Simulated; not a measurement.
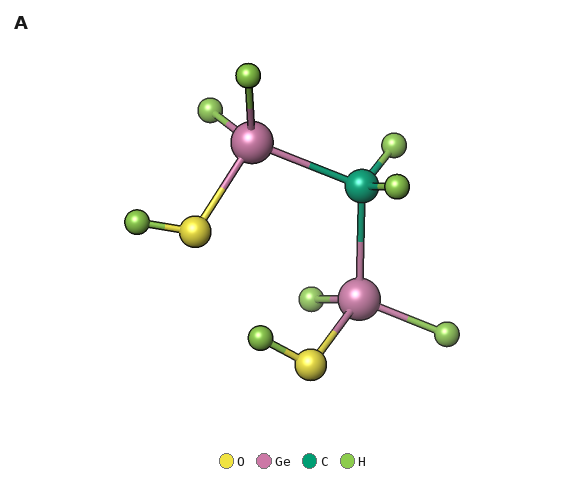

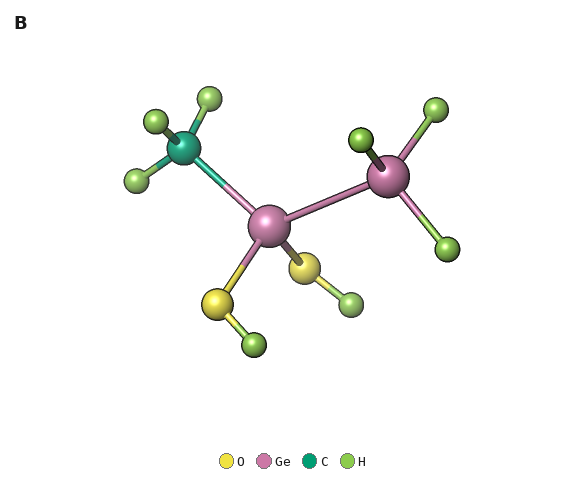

2 stationary structures of one formula. Geometries: PBE0-D4/def2-TZVP. Electronic energies: PBE-D4/def2-TZVPP, without zero-point energy. No frequency run is at hand to confirm each as a minimum. Each is one conformer, not always the lowest.

How are they related?

Answer. They are constitutional isomers of CH8Ge2O2: A `[OH][GeH2][CH2][GeH2][OH]`, B `[CH3][Ge]([OH])([OH])[GeH3]`.

Which structure is the most stable?

Answer. B is lowest; A lies 54.9 kJ/mol above it.

Give E(B) − E(A) in kJ/mol at these levels too: PBE0-D4/def2-TZVP; CCSD(T)/CBS (MP2 limit from def2-TZVPP and def2-QZVPP plus CCSD(T) − MP2); ωB97X-V/def2-TZVPP; PBE0-D4/def2-TZVPP; r2SCAN-D4/def2-TZVPP; ωB97M-V/def2-TZVPP; B3LYP-D4/def2-TZVPP; RHF-CCSD(T) (frozen core)/def2-TZVPP.

| level | E(B) − E(A) (kJ/mol) |
| --- | --- |
| PBE0-D4/def2-TZVP | −48.4 |
| CCSD(T)/CBS (MP2 limit from def2-TZVPP and def2-QZVPP plus CCSD(T) − MP2) | −42.2 |
| ωB97X-V/def2-TZVPP | −42.4 |
| PBE0-D4/def2-TZVPP | −49.8 |
| r2SCAN-D4/def2-TZVPP | −51.0 |
| ωB97M-V/def2-TZVPP | −43.6 |
| B3LYP-D4/def2-TZVPP | −50.0 |
| RHF-CCSD(T) (frozen core)/def2-TZVPP | −40.1 |

Time and hardware: 16 of the runs behind this (inputs of 13 atoms) took 11 s to 1.7 min of wall time each (median 13 s), on one NVIDIA H100 GPU, with 2 threads of AMD EPYC 7R13. The hosts and some GPUs were shared with other jobs. The program was a development build.
